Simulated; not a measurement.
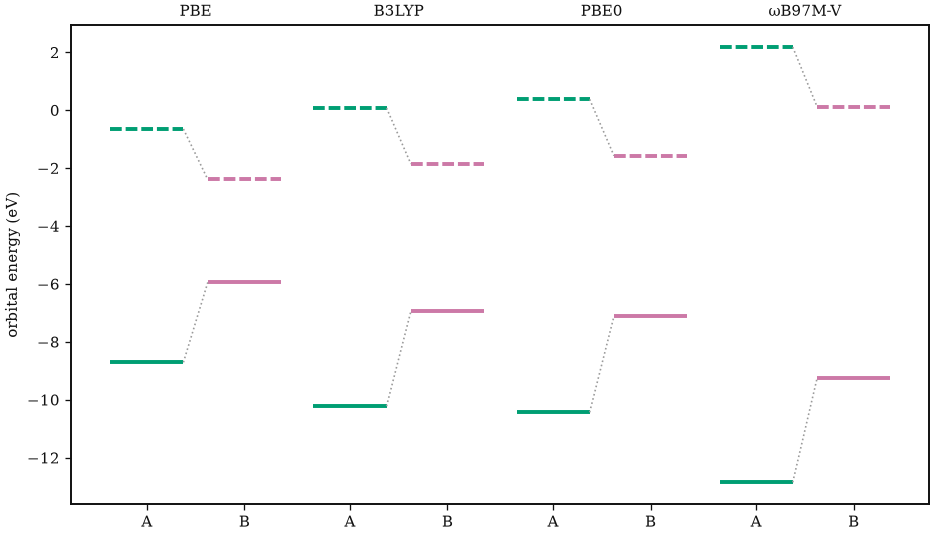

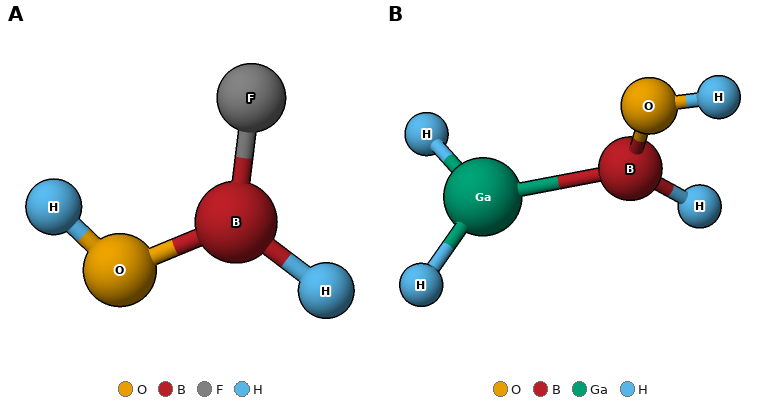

One change: A, BH₂OF (SMILES OBF), becomes B, GaBH₄O (SMILES O[BH][GaH2]). F on B is replaced by GaH₂. HOMO (solid) and LUMO (dashed) computed in def2-TZVPP at PBE0-D4/def2-TZVP geometries, both minima by their frequencies, gas phase. Empty levels above zero depend strongly on the basis.

> What does the change do to HOMO and LUMO?

PBE: the HOMO rises by 2.76 eV, the LUMO falls by 1.74 eV, and the separation goes from 8.06 to 3.55 eV. B3LYP: the HOMO rises by 3.28 eV, the LUMO falls by 1.93 eV, and the separation goes from 10.29 to 5.09 eV. PBE0: the HOMO rises by 3.32 eV, the LUMO falls by 1.95 eV, and the separation goes from 10.81 to 5.54 eV. ωB97M-V: the HOMO rises by 3.59 eV, the LUMO falls by 2.06 eV, and the separation goes from 15.03 to 9.37 eV.

> Do the functionals agree on the effect?

They agree on the direction for both levels; the HOMO shift lies between 2.76 and 3.59 eV and the LUMO shift between −2.06 and −1.74 eV, while the separations themselves differ by up to 7.0 eV between functionals.
